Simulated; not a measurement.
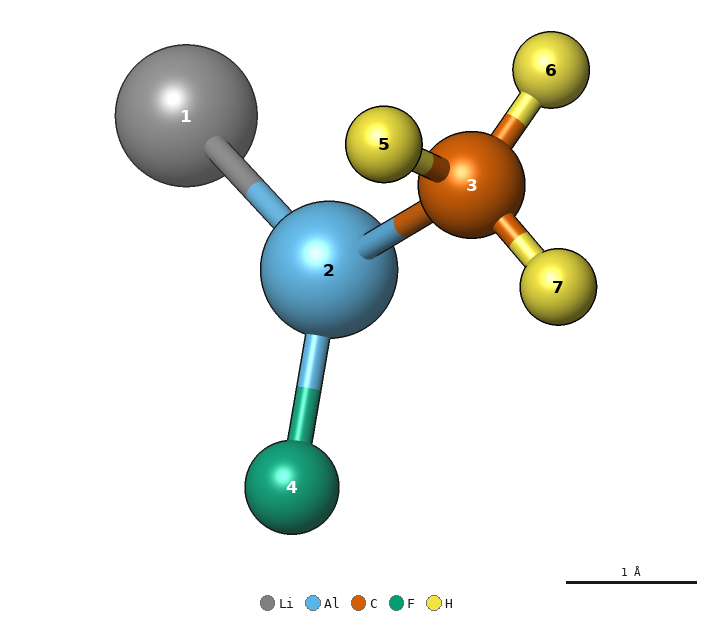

Orthographic view with a scale bar. Computed geometry: PBE-D4/def2-SVP optimisation. No frequency run is at hand to confirm it as a minimum.

Write Cartesian coordinates in Å in the frame of the picture: x to the right, y up, z towards the viewer, origin at the mean of the atomic positions.

```xyz
7
CH3AlFLi
Li  -1.62   0.83  -2.83
Al  -0.52  -0.36  -0.73
C    0.58   0.29   0.79
F   -0.80  -2.04  -0.58
H   -0.09   0.60   1.62
H    1.20   1.18   0.53
H    1.25  -0.50   1.20
```

Timing: the calculation behind this (7 atoms in its input) took 35 s on 2 threads of Arm Neoverse V2. The host was shared, and the program was a development build.
